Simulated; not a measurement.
# 8 H2O + 1 H2CO in a periodic box: molecular dynamics

Purpose: to see how the packed molecules move, order and perhaps react. The start is relaxed first. Runs: 300 steps of 0.75 fs under a Langevin thermostat at 1500 K; 400 steps of 0.75 fs under a Langevin thermostat and barostat at 1500 K and 0 GPa. The molecules were packed at random to 1.067 g/cm³.

Program: an electronic-structure code. Level of theory: DFT PBE+D3(BJ), plane waves, PAW, scalar-relativistic, no spin polarisation. These are calculated values, not measurements.

### 1 The system as given

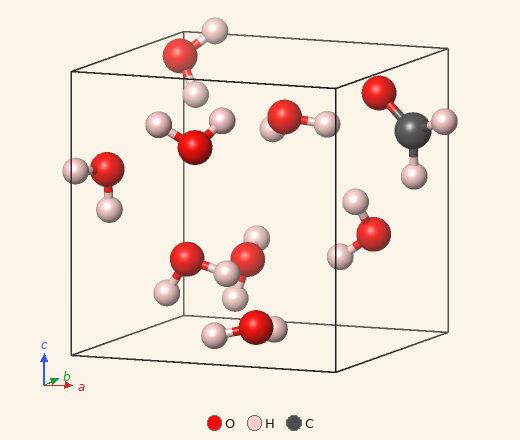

Start, viewed slightly off an axis; oxygen red, hydrogen pink, carbon dark grey. Each atom of the cell is drawn once.

Its coordinates follow in the input file.

### 2 Relaxing the start

The input, input.yaml:

```yaml
accuracy: low
crystal:
  lattice:
    - [6.470478, 0.0, 0.0]
    - [0.0, 6.470478, 0.0]
    - [0.0, 0.0, 6.470478]
  atoms:
    - { symbol: O, position: [0.8160333, 0.703709, 0.354599] }
    - { symbol: H, position: [0.6933744, 0.6941861, 0.2693278] }
    - { symbol: H, position: [0.7805812, 0.6264263, 0.4777964] }
    - { symbol: O, position: [1.01142, 0.2243606, 0.6027459] }
    - { symbol: H, position: [1.0064038, 0.2561846, 0.4565641] }
    - { symbol: H, position: [0.9497817, 0.0882867, 0.6123195] }
    - { symbol: O, position: [0.6239604, 0.1080473, 0.098853] }
    - { symbol: H, position: [0.6311678, 0.2551595, 0.072149] }
    - { symbol: H, position: [0.4822913, 0.0722444, 0.0663709] }
    - { symbol: O, position: [0.2725018, 0.3229273, 0.2883948] }
    - { symbol: H, position: [0.4130621, 0.3457107, 0.2422344] }
    - { symbol: H, position: [0.1912199, 0.3325366, 0.1630633] }
    - { symbol: O, position: [0.423386, 0.0373037, 0.730664] }
    - { symbol: H, position: [0.3072446, -0.0123237, 0.8110093] }
    - { symbol: H, position: [0.4778303, 0.1506341, 0.8118987] }
    - { symbol: O, position: [0.5156871, 0.6178716, 0.7619219] }
    - { symbol: H, position: [0.4269579, 0.7214112, 0.7001663] }
    - { symbol: H, position: [0.6540432, 0.6695633, 0.7375778] }
    - { symbol: O, position: [-0.005251, 0.9126787, 0.9046865] }
    - { symbol: H, position: [0.0979922, 0.9805683, 0.9891785] }
    - { symbol: H, position: [0.0667108, 0.8823256, 0.7769867] }
    - { symbol: O, position: [0.3522346, 0.6736315, 0.2424049] }
    - { symbol: H, position: [0.3280007, 0.8116304, 0.2950934] }
    - { symbol: H, position: [0.3024646, 0.6794652, 0.1013518] }
    - { symbol: O, position: [-0.1091806, 0.5759333, 0.8748463] }
    - { symbol: C, position: [0.0327266, 0.5436624, 0.754937] }
    - { symbol: H, position: [0.0215339, 0.5809593, 0.588856] }
    - { symbol: H, position: [0.1805909, 0.475285, 0.8055325] }
basis:
  ecutwfc: 420.0
kpoints:
  mp_grid: { grid: [1, 1, 1] }
hamiltonian:
  xc: pbe
  dispersion: d3bj
scf:
  occupations: { method: fermi_dirac, width: 0.05 }
  lower_state_search: "off"
relax:
  f_tol: 0.3
  max_steps: 15
  adjacent_minimum: "off"
```

On the command line:

```
$ dft run input.yaml --threads 1 --pin off --max-ram 3072MiB --backend cpu --events-out ev --progress --plain --runs-dir out
```

The program printed, shortened:

```text
Warning: RAYON_NUM_THREADS=1 ignored (pool sized by the plan → 1); use --threads N
[...]
Pseudopotentials: kind: paw
Pseudopotential: O, paw, valence charge 6, recommended cutoff 420 eV (normal), O.paw
Pseudopotential: H, paw, valence charge 1, recommended cutoff 420 eV (normal), H.paw
Pseudopotential: C, paw, valence charge 4, recommended cutoff 420 eV (normal), C.paw
Functional definition: PBE
[...]
Crystal: 28 atoms, lattice volume = 270.900 Å³
Basis set: ecut = 420 eV, 5257 PW (Γ), exchange–correlation on 90×90×90 points (8 copies of the dense FFT grid, shifted against one another)
Bands: 66, of which v1, the nominal top of the filled ones, is band 38 counted from 1 (37 counted from 0)
Symmetry: 1 space group operations
Space group: P1 (ITA 1), of the structure as read, at distance tolerance 6.5e-5 Å
k-points: 1
[...]
SCF iter   1: F=—  HF=-5641.986773 eV  |F-HF|=—  |Δ(HF+E_count)|=         —  Δρ=5.41e-3  dr2=8.65e-2  ethr=1.77e-3  ⟨swp⟩=6.0  Hψ=308  notcnv=0  defer=5
[...]
relax step   1: F+E_penalty+E_count = -5641.94927876 eV  Δ(F+E_penalty+E_count) = +0.000e0 eV  max|allowed force component| = 1.736e0 eV/Å  Δτ_max = 0.0000 Å  (6 SCF iters, dr2 threshold 1.00e-4 eV, accepted)
[...]
relax step   4: F+E_penalty+E_count = -5644.41489251 eV  Δ(F+E_penalty+E_count) = -7.090e-1 eV  max|allowed force component| = 2.155e0 eV/Å  Δτ_max = 0.1907 Å  (7 SCF iters, dr2 threshold 1.00e-4 eV, accepted)
[...]
relax step   5: F+E_penalty+E_count = -5645.16358966 eV  Δ(F+E_penalty+E_count) = -7.487e-1 eV  max|allowed force component| = 2.105e0 eV/Å  Δτ_max = 0.1936 Å  (7 SCF iters, dr2 threshold 1.00e-4 eV, accepted)
[...]
```

### 3 More of the same log: start relaxed

The log, continued:

```text
relax step   6: F+E_penalty+E_count = -5645.64030159 eV  Δ(F+E_penalty+E_count) = -4.767e-1 eV  max|allowed force component| = 1.684e0 eV/Å  Δτ_max = 0.2000 Å  (7 SCF iters, dr2 threshold 1.00e-4 eV, accepted)
preconditioner: auto → Resta (q_TF=auto, 2.207 Å⁻¹)  ε∞=2.3  [insulator: Δε(μ)=4.148 eV  Ē_g=17.432 eV  σ=0.050 eV  W_gap=1.00  n_scr=56 (ndim 8)  ℏωp=19.7 eV  f_vac=0.214  D(μ)=0.00/eV (n_scr^D=0)  ε∞_Penn≈2.3]
relax step   7: F+E_penalty+E_count = -5646.10005463 eV  Δ(F+E_penalty+E_count) = -4.598e-1 eV  max|allowed force component| = 1.587e0 eV/Å  Δτ_max = 0.1946 Å  (7 SCF iters, dr2 threshold 1.00e-4 eV, accepted)
preconditioner: auto → Resta (q_TF=auto, 2.207 Å⁻¹)  ε∞=2.3  [insulator: Δε(μ)=4.136 eV  Ē_g=17.436 eV  σ=0.050 eV  W_gap=1.00  n_scr=56 (ndim 8)  ℏωp=19.7 eV  f_vac=0.221  D(μ)=0.00/eV (n_scr^D=0)  ε∞_Penn≈2.3]
relax step   8: F+E_penalty+E_count = -5646.35457472 eV  Δ(F+E_penalty+E_count) = -2.545e-1 eV  max|allowed force component| = 1.241e0 eV/Å  Δτ_max = 0.2000 Å  (6 SCF iters, dr2 threshold 1.00e-4 eV, accepted)
preconditioner: auto → Resta (q_TF=auto, 2.207 Å⁻¹)  ε∞=2.3  [insulator: Δε(μ)=4.108 eV  Ē_g=17.508 eV  σ=0.050 eV  W_gap=1.00  n_scr=56 (ndim 8)  ℏωp=19.7 eV  f_vac=0.227  D(μ)=0.00/eV (n_scr^D=0)  ε∞_Penn≈2.3]
relax step   9: F+E_penalty+E_count = -5646.63135141 eV  Δ(F+E_penalty+E_count) = -2.768e-1 eV  max|allowed force component| = 5.318e-1 eV/Å  Δτ_max = 0.1946 Å  (6 SCF iters, dr2 threshold 1.00e-4 eV, accepted)
preconditioner: auto → Resta (q_TF=auto, 2.207 Å⁻¹)  ε∞=2.3  [insulator: Δε(μ)=4.104 eV  Ē_g=17.575 eV  σ=0.050 eV  W_gap=1.00  n_scr=56 (ndim 8)  ℏωp=19.7 eV  f_vac=0.236  D(μ)=0.00/eV (n_scr^D=0)  ε∞_Penn≈2.3]
relax step  10: F+E_penalty+E_count = -5646.85402993 eV  Δ(F+E_penalty+E_count) = -2.227e-1 eV  max|allowed force component| = 5.563e-1 eV/Å  Δτ_max = 0.2000 Å  (9 SCF iters, accepted)
preconditioner: auto → Resta (q_TF=auto, 2.207 Å⁻¹)  ε∞=2.2  [insulator: Δε(μ)=4.041 eV  Ē_g=17.603 eV  σ=0.050 eV  W_gap=1.00  n_scr=56 (ndim 8)  ℏωp=19.7 eV  f_vac=0.236  D(μ)=0.00/eV (n_scr^D=0)  ε∞_Penn≈2.2]
relax step  11: F+E_penalty+E_count = -5647.01561299 eV  Δ(F+E_penalty+E_count) = -1.616e-1 eV  max|allowed force component| = 1.050e0 eV/Å  Δτ_max = 0.1906 Å  (9 SCF iters, accepted)
preconditioner: auto → Resta (q_TF=auto, 2.207 Å⁻¹)  ε∞=2.2  [insulator: Δε(μ)=4.022 eV  Ē_g=17.626 eV  σ=0.050 eV  W_gap=1.00  n_scr=56 (ndim 8)  ℏωp=19.7 eV  f_vac=0.240  D(μ)=0.00/eV (n_scr^D=0)  ε∞_Penn≈2.2]
relax step  12: F+E_penalty+E_count = -5647.14048647 eV  Δ(F+E_penalty+E_count) = -1.249e-1 eV  max|allowed force component| = 1.100e0 eV/Å  Δτ_max = 0.2000 Å  (7 SCF iters, dr2 threshold 1.00e-4 eV, accepted)
preconditioner: auto → Resta (q_TF=auto, 2.207 Å⁻¹)  ε∞=2.2  [insulator: Δε(μ)=3.994 eV  Ē_g=17.697 eV  σ=0.050 eV  W_gap=1.00  n_scr=56 (ndim 8)  ℏωp=19.7 eV  f_vac=0.245  D(μ)=0.00/eV (n_scr^D=0)  ε∞_Penn≈2.2]
relax step  13: F+E_penalty+E_count = -5647.27687627 eV  Δ(F+E_penalty+E_count) = -1.364e-1 eV  max|allowed force component| = 7.554e-1 eV/Å  Δτ_max = 0.1949 Å  (6 SCF iters, dr2 threshold 1.00e-4 eV, accepted)
preconditioner: auto → Resta (q_TF=auto, 2.207 Å⁻¹)  ε∞=2.2  [insulator: Δε(μ)=3.990 eV  Ē_g=17.753 eV  σ=0.050 eV  W_gap=1.00  n_scr=56 (ndim 8)  ℏωp=19.7 eV  f_vac=0.254  D(μ)=0.00/eV (n_scr^D=0)  ε∞_Penn≈2.2]
relax step  14: F+E_penalty+E_count = -5647.39364994 eV  Δ(F+E_penalty+E_count) = -1.168e-1 eV  max|allowed force component| = 3.402e-1 eV/Å  Δτ_max = 0.2000 Å  (7 SCF iters, dr2 threshold 1.00e-4 eV, accepted)
preconditioner: auto → Resta (q_TF=auto, 2.207 Å⁻¹)  ε∞=2.2  [insulator: Δε(μ)=3.979 eV  Ē_g=17.770 eV  σ=0.050 eV  W_gap=1.00  n_scr=56 (ndim 8)  ℏωp=19.7 eV  f_vac=0.256  D(μ)=0.00/eV (n_scr^D=0)  ε∞_Penn≈2.2]
relax step  15: F+E_penalty+E_count = -5647.43799514 eV  Δ(F+E_penalty+E_count) = -4.435e-2 eV  max|allowed force component| = 1.660e-1 eV/Å  Δτ_max = 0.2000 Å  (9 SCF iters, accepted)
Free energy (F): -5647.437995 eV
Harris-Foulkes:  -5647.437995 eV  (|F-HF|=3.08e-9)
Internal energy: -5647.437995 eV  (E = F + TS)
E sigma→0 (E₀):  -5647.437995 eV
Fermi energy:    -0.277278 eV
--- Per-component energies (eV) ---
  E_band       = -709.513986
  E_kinetic    = 1912.872386
  E_local      = -5799.899355  (includes V_loc(G=0)·N_el)
  E_nonlocal   = 491.751146
  E_hartree    = 2068.226811
  E_xc         = -866.145497
  E_vxc        = -1104.902372  (∫ρ·V_xc dr)
  E_paw        = -1536.462675  (= ΣΔE_a)
  E_vpaw       = -345.788295  (= ΣTr[D̂ρ^β])
  E_aug_tail   = 0.000852  (compensation charges beyond the density's cutoff)
  E_ewald      = -1916.713214
  E_disp       = -1.068448  (pairwise vdW)
  E_smearing   = -0.000000  (= −TS)
  E_closure    = -0.000000  (closes the sum)
  Σ components = -5647.437995   (vs F -5647.437995, Δ=0.00e0)
--- Forces (eV/Å), atoms counted from 1 ---
  atom   1  O     -0.16602674     0.06498760    -0.11632681
[...]
  atom   2  H      0.01092238    -0.03174789     0.13847180
  atom   3  H      0.15609201     0.03278614     0.04655917
  atom   4  O      0.04978943     0.03405102     0.04235586
  atom   5  H      0.00749807     0.02163021    -0.01817339
  atom   6  H     -0.02816221    -0.04823923    -0.01650129
  atom   7  O     -0.00744693     0.03844441     0.01056590
  atom   8  H     -0.04321974    -0.03519884    -0.01641475
  atom   9  H      0.00387590     0.01871953    -0.02615949
  atom  10  O     -0.07848230    -0.12929164    -0.00955121
  atom  11  H      0.06723492     0.11418816     0.02038945
  atom  12  H      0.01455123     0.01130549     0.01251588
  atom  13  O      0.02945105    -0.02223044    -0.03677533
  atom  14  H     -0.01597214    -0.00432943    -0.00822618
  atom  15  H      0.00636952     0.00829014     0.02359201
  atom  16  O      0.00491350     0.05489168    -0.03749455
  atom  17  H      0.00708648    -0.08608794     0.01716701
  atom  18  H      0.01478041    -0.02031487    -0.00208085
  atom  19  O     -0.00188198     0.01990224    -0.08507572
  atom  20  H     -0.00353098    -0.00810645     0.02349954
  atom  21  H     -0.01286607    -0.00375374     0.06849417
  atom  22  O     -0.07123593     0.01571868    -0.13464536
  atom  23  H      0.08222603    -0.06395157     0.02460590
  atom  24  H     -0.02942647     0.01535031     0.11767824
  atom  25  O      0.01404643     0.00257944    -0.02759566
  atom  26  C      0.00625713    -0.01946587     0.00927811
  atom  27  H      0.00754299     0.01061565     0.00737896
  atom  28  H     -0.02437770     0.00927618    -0.02752626
  max |Σ_I F_I| component: 1.90e-5 eV/Å
--- Relaxed structure (15 steps of the walk, 15 accepted, 0 SCFs on fresh bases) ---
  F+E_penalty+E_count = -5647.43799514 eV   max|allowed force component| = 1.660e-1 eV/Å
  atoms:
    - { symbol: O, position: [0.8037041162360652, 0.8314895613107322, 0.42827640999984845] }
    - { symbol: H, position: [0.822912395048422, 0.8533169302488712, 0.27959811617240216] }
    - { symbol: H, position: [0.6552067614468228, 0.8522216856729781, 0.45448220606014983] }
    - { symbol: O, position: [1.069948218010543, 0.11392690882563479, 0.5756489799376261] }
    - { symbol: H, position: [1.1021607002907265, 0.19393893721846978, 0.4491233705341355] }
    - { symbol: H, position: [0.955907271825913, 0.01890930669975975, 0.530870820398604] }
    - { symbol: O, position: [0.5606947831390761, 0.14354277171635413, 0.029388651232821913] }
    - { symbol: H, position: [0.6324996993279104, 0.2688789801512827, -0.012077270711046511] }
    - { symbol: H, position: [0.43567664288207486, 0.19599156921101762, 0.09680259595227625] }
    - { symbol: O, position: [0.16659826905455974, 0.3232952860366574, 0.21758462589675448] }
    - { symbol: H, position: [0.2548202453068283, 0.4529233957880299, 0.23901869285971739] }
    - { symbol: H, position: [0.05909103123911208, 0.37571682308461835, 0.12257682918152141] }
    - { symbol: O, position: [0.4436781821171901, -0.061343810980384814, 0.6717996549114726] }
    - { symbol: H, position: [0.3071123636437693, -0.007235977320073758, 0.6280817617571236] }
    - { symbol: H, position: [0.4859274751444185, 0.025337287212933164, 0.7908336889282133] }
    - { symbol: O, position: [0.5223753297832564, 0.577602913959453, 0.8528182310018927] }
    - { symbol: H, position: [0.4895412738777934, 0.706730951995916, 0.7738489206087702] }
    - { symbol: H, position: [0.6738942121086475, 0.5613236671810721, 0.8457584569472484] }
    - { symbol: O, position: [0.0648644576852288, 0.9261778724982576, 1.0740789840520066] }
    - { symbol: H, position: [0.10982665152573448, 1.0653318388871427, 1.1158340635867559] }
    - { symbol: H, position: [0.06324878634986153, 0.9318978139994932, 0.9238259085620699] }
    - { symbol: O, position: [0.3732342727696399, 0.6656049624709542, 0.2306697233056916] }
    - { symbol: H, position: [0.2634636961052974, 0.7636312981015351, 0.18897292461389376] }
    - { symbol: H, position: [0.4473279936660769, 0.6421296974670372, 0.09637731381506785] }
    - { symbol: O, position: [-0.0736274105707445, 0.4689901037548352, 0.8896894939139227] }
    - { symbol: C, position: [0.047082979902046324, 0.4732299860589891, 0.742759732991447] }
    - { symbol: H, position: [-0.007296809057361219, 0.5207379214598152, 0.5878214694693247] }
    - { symbol: H, position: [0.21489591114109072, 0.446080317288619, 0.7670653440202897] }
```

Wall time 32 s (1 thread of Arm Neoverse V1, shared host); peak memory 0.34 GiB.

Step by step:

| step | energy from step 1 (eV/cell) | largest force component (eV/Å) |
| --- | --- | --- |
| 1 | 0.0000 | 1.7359 |
| 2 | -1.0186 | 1.7876 |
| 3 | -1.7566 | 1.8349 |
| 4 | -2.4656 | 2.1546 |
| 5 | -3.2143 | 2.1053 |
| 6 | -3.6910 | 1.6837 |
| 7 | -4.1508 | 1.5868 |
| 8 | -4.4053 | 1.2410 |
| 9 | -4.6821 | 0.5318 |
| 10 | -4.9048 | 0.5563 |
| 11 | -5.0663 | 1.0499 |
| 12 | -5.1912 | 1.1001 |
| 13 | -5.3276 | 0.7554 |
| 14 | -5.4444 | 0.3402 |
| 15 | -5.4887 | 0.1660 |

Step 1 is the start.

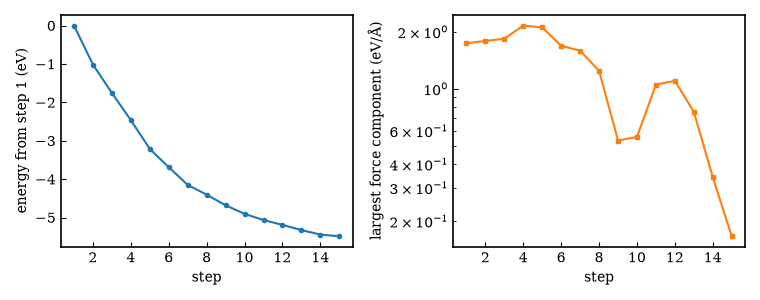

Energy and largest force along the relaxation.

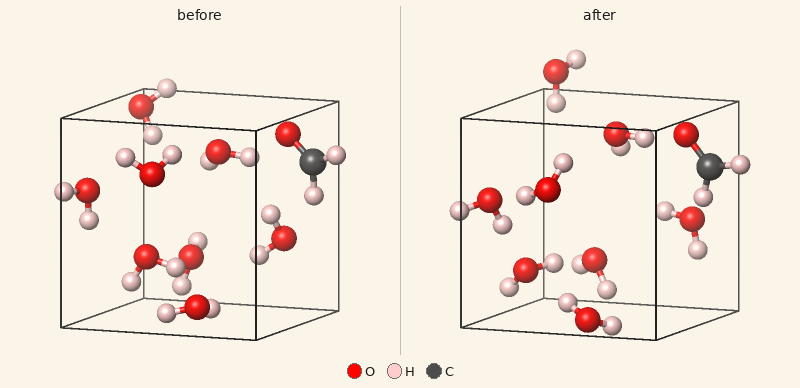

Before and after, at one scale. Each atom of the cell is drawn once.

Largest move: H3, 1.68 Å.

### 4 Run 1

300 steps of 0.75 fs under a Langevin thermostat at 1500 K, from the relaxed start. H is given a mass of 2.014 u.

The input, input.yaml:

```yaml
accuracy: low
crystal:
  lattice:
    - [6.470478, 0.0, 0.0]
    - [0.0, 6.470478, 0.0]
    - [0.0, 0.0, 6.470478]
  atoms:
    - { symbol: O, position: [0.80370412, 0.83148956, 0.42827641] }
    - { symbol: H, position: [0.8229124, 0.85331693, 0.27959812] }
    - { symbol: H, position: [0.65520676, 0.85222169, 0.45448221] }
    - { symbol: O, position: [1.06994822, 0.11392691, 0.57564898] }
    - { symbol: H, position: [1.1021607, 0.19393894, 0.44912337] }
    - { symbol: H, position: [0.95590727, 0.01890931, 0.53087082] }
    - { symbol: O, position: [0.56069478, 0.14354277, 0.02938865] }
    - { symbol: H, position: [0.6324997, 0.26887898, -0.01207727] }
    - { symbol: H, position: [0.43567664, 0.19599157, 0.0968026] }
    - { symbol: O, position: [0.16659827, 0.32329529, 0.21758463] }
    - { symbol: H, position: [0.25482025, 0.4529234, 0.23901869] }
    - { symbol: H, position: [0.05909103, 0.37571682, 0.12257683] }
    - { symbol: O, position: [0.44367818, -0.06134381, 0.67179965] }
    - { symbol: H, position: [0.30711236, -0.00723598, 0.62808176] }
    - { symbol: H, position: [0.48592748, 0.02533729, 0.79083369] }
    - { symbol: O, position: [0.52237533, 0.57760291, 0.85281823] }
    - { symbol: H, position: [0.48954127, 0.70673095, 0.77384892] }
    - { symbol: H, position: [0.67389421, 0.56132367, 0.84575846] }
    - { symbol: O, position: [0.06486446, 0.92617787, 1.07407898] }
    - { symbol: H, position: [0.10982665, 1.06533184, 1.11583406] }
    - { symbol: H, position: [0.06324879, 0.93189781, 0.92382591] }
    - { symbol: O, position: [0.37323427, 0.66560496, 0.23066972] }
    - { symbol: H, position: [0.2634637, 0.7636313, 0.18897292] }
    - { symbol: H, position: [0.44732799, 0.6421297, 0.09637731] }
    - { symbol: O, position: [-0.07362741, 0.4689901, 0.88968949] }
    - { symbol: C, position: [0.04708298, 0.47322999, 0.74275973] }
    - { symbol: H, position: [-0.00729681, 0.52073792, 0.58782147] }
    - { symbol: H, position: [0.21489591, 0.44608032, 0.76706534] }
basis:
  ecutwfc: 420.0
kpoints:
  mp_grid: { grid: [1, 1, 1] }
hamiltonian:
  xc: pbe
  dispersion: d3bj
scf:
  occupations: { method: fermi_dirac, width: 0.05 }
  lower_state_search: "off"
md:
  timestep: 0.75
  n_steps: 300
  ensemble: nvt_langevin
  temperature: 1500.0
  initial_velocities: maxwell_boltzmann
  seed: 211584
  friction: 0.02
  masses: [{ species: H, mass: 2.014 }]
```

On the command line:

```
$ dft run input.yaml --threads 1 --pin off --max-ram 3072MiB --backend cpu --events-out ev --progress --plain --runs-dir out
```

The program printed, shortened:

```text
Warning: md: disabling space-group detection — thermal motion breaks the input geometry's symmetry, so no spatial operation reduces the k-mesh or symmetrises the density; time reversal is kept, so that k and −k are solved as one point where they differ and the mesh holds both, and exact [...]
Warning: RAYON_NUM_THREADS=1 ignored (pool sized by the plan → 1); use --threads N
[...]
[... 3 set-up lines as earlier in the session ...]
[...]
md step     3: t =     2.25 fs  T =  1188.5 K  F+E_penalty+E_count = -5646.19506048 eV  E_kin = 4.301514 eV  (9 SCF iters, 3 dispersion substeps)
[...]
md step     6: t =     4.50 fs  T =   960.9 K  F+E_penalty+E_count = -5645.22261161 eV  E_kin = 3.477784 eV  (7 SCF iters, 3 dispersion substeps)
[...]
md step     9: t =     6.75 fs  T =  1029.1 K  F+E_penalty+E_count = -5644.96009970 eV  E_kin = 3.724678 eV  (7 SCF iters, 3 dispersion substeps)
md step    10: t =     7.50 fs  T =  1029.9 K  F+E_penalty+E_count = -5644.83529116 eV  E_kin = 3.727438 eV  (9 SCF iters, 3 dispersion substeps)
md step    11: t =     8.25 fs  T =   952.3 K  F+E_penalty+E_count = -5644.59851997 eV  E_kin = 3.446518 eV  (7 SCF iters, 3 dispersion substeps)
```

### 5 More of the same log: dynamics from the start

Output, continued, shortened:

```text
md step    12: t =     9.00 fs  T =   741.8 K  F+E_penalty+E_count = -5644.33236323 eV  E_kin = 2.684794 eV  (7 SCF iters, 3 dispersion substeps)
[...]
md step    27: t =    20.25 fs  T =   756.9 K  F+E_penalty+E_count = -5644.38947583 eV  E_kin = 2.739372 eV  (7 SCF iters, 3 dispersion substeps)
[...]
md step    42: t =    31.50 fs  T =  1159.8 K  F+E_penalty+E_count = -5644.68182943 eV  E_kin = 4.197612 eV  (7 SCF iters, 3 dispersion substeps)
[...]
  atom   3  H     -3.71360728     2.55161639     1.59563888
  atom   4  O      2.93423955     5.07956759     0.09355118
  atom   5  H     -0.36535349    -0.63634084    -0.41566146
  atom   6  H     -2.53490259    -4.23752748     0.15684805
  atom   7  O     -0.76765061    -0.98241591    -3.73434235
  atom   8  H     -0.84678307    -0.28991667     0.74351547
[...]
--- MD trajectory: 300 steps, t = 0.0 → 225.0 fs ---
  final state: T = 1513.2 K   F+E_penalty+E_count = -5642.57546452 eV   E_kin = 5.476766 eV
```

Run time: 8.5 min. Hardware: 1 thread of Arm Neoverse V1, shared host; peak memory 0.34 GiB.

[end of part 1 of 3]
